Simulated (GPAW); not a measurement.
# Eigenchannels: Zn chain with one Pt atom in line

The transmission of a Zn chain with one Pt atom in line is taken apart here into eigenchannels, independent ways through the junction (PBE in GPAW, DZP basis). They are numbered by size at each energy, so that one number can stand for different waves at different energies. The atoms stand where they were built, without relaxation. Spin–orbit coupling is left out. Both spins are treated alike.

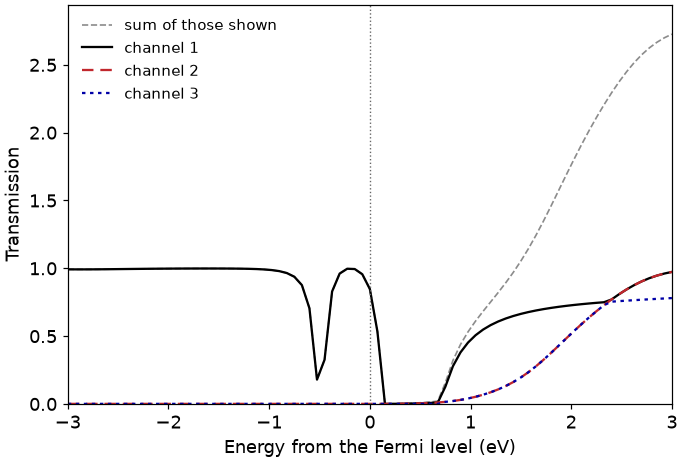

At the Fermi level channel 1, channel 2 and channel 3 pass 0.85, 0.00 and 0.00 of an electron wave for each spin; at low temperature practically all the current takes one of them. In this window channel 2 passes more than a tenth only from 1.27 eV on. The leads are straight, evenly spaced chains, which a free chain of such atoms needn't be.

Unless a measurement is named, the values are calculated.

Cost of the run (GPAW, transmission, PBE, LCAO, Zn12Pt, 13 atoms, k-mesh 1×1×3, basis dzp, transverse mesh 1×1): 54 s of wall time on 1 thread of Arm Neoverse V2, shared host.
